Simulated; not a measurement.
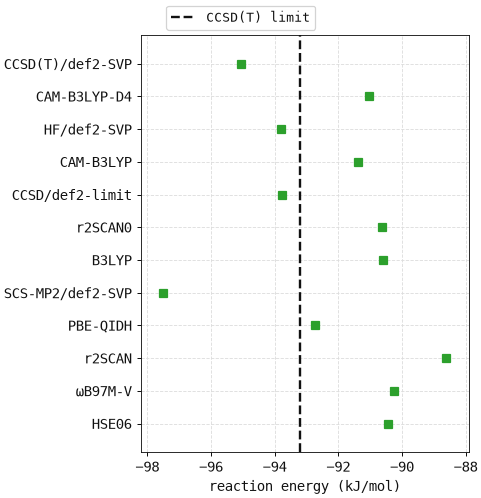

Electronic reaction energy of BBr₂F (FB(Br)Br) + AlNH₄S₂ ([NH2][Al]([SH])[SH]) → BNH₂Br₂ (NB(Br)Br) + AlH₂S₂F ([F][Al]([SH])[SH]) (SMILES in brackets) at several levels (functionals in def2-TZVPP unless a basis is named), isolated molecules at PBE0-D4 triple-zeta geometries, minima by their frequencies, no zero-point or thermal terms. The line is frozen-core CCSD(T) at the basis limit (MP2 extrapolated from triple and quadruple zeta, plus CCSD(T) less MP2 in a smaller set). PBE-QIDH holds a correlation term that converges slowly with the basis, so part of the distance to the limit is basis error. No dispersion term is added to CAM-B3LYP, r2SCAN0, B3LYP, PBE-QIDH, r2SCAN and HSE06. The distance of CCSD(T)/def2-SVP, HF/def2-SVP and SCS-MP2/def2-SVP to the limit includes basis error.

### What do zero-point energy and temperature add?

Zero-point change 5.7 kJ/mol; at 298.15 K and 1 bar the CCSD(T) limit plus thermal terms gives an enthalpy of reaction of −89.5 and a free energy of −82.2 kJ/mol (harmonic PBE0-D4 modes, ideal gas).

### Give the values.

| level | kJ/mol | less CCSD(T) limit |
| --- | --- | --- |
| CCSD(T)/def2-SVP | −95.1 | −1.9 |
| CAM-B3LYP-D4 | −91.0 | 2.2 |
| HF/def2-SVP | −93.8 | −0.6 |
| CAM-B3LYP | −91.4 | 1.8 |
| CCSD/def2-limit | −93.8 | −0.6 |
| r2SCAN0 | −90.6 | 2.6 |
| B3LYP | −90.6 | 2.6 |
| SCS-MP2/def2-SVP | −97.5 | −4.3 |
| PBE-QIDH | −92.7 | 0.5 |
| r2SCAN | −88.6 | 4.6 |
| ωB97M-V | −90.2 | 3.0 |
| HSE06 | −90.4 | 2.8 |
| CCSD(T) limit | −93.2 | 0.0 |

Note: no scalar relativity up to krypton; outer-core shells are correlated without core-valence functions, which makes the correlated values less sure.
